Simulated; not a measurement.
# Layer-resolved density of states of 2H-TaSe₂ monolayer

The density of states of 2H-TaSe₂ monolayer, projected onto the atoms of each layer (LDA, 18 × 18 k-points in the plane). Symbols along the top name the layers, the dashed line is the Fermi level. The brightest or darkest 1 % of values share one colour.

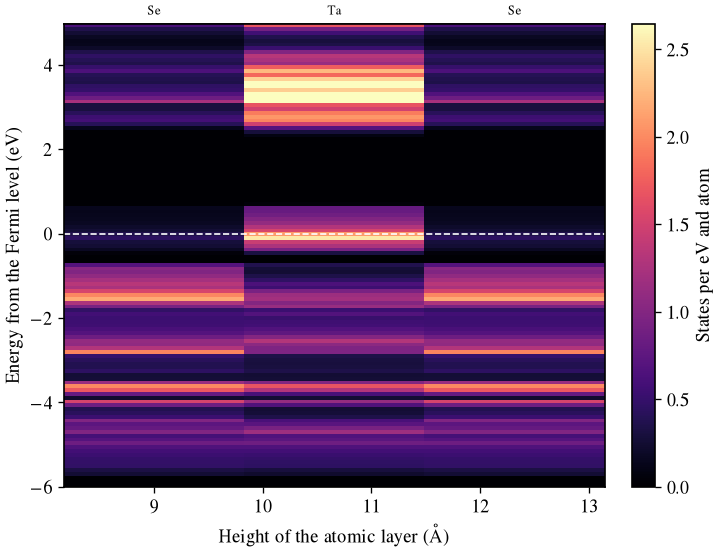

Within 1 eV of the Fermi level the Ta layer at 10.7 Å has the most states, 0.77 per eV and atom, and the Se layers at 9.0 and 12.3 Å the fewest, 0.25. Spin–orbit coupling is left out.

Values given without a source come from calculations.

Measured cost: 46 s on 2 threads of AMD EPYC 7R43 (Zen 3), shared host (SCF, bands and DOS, LDA, TaSe2, 3 atoms, k-mesh 18×18×1, cutoff 420 eV).
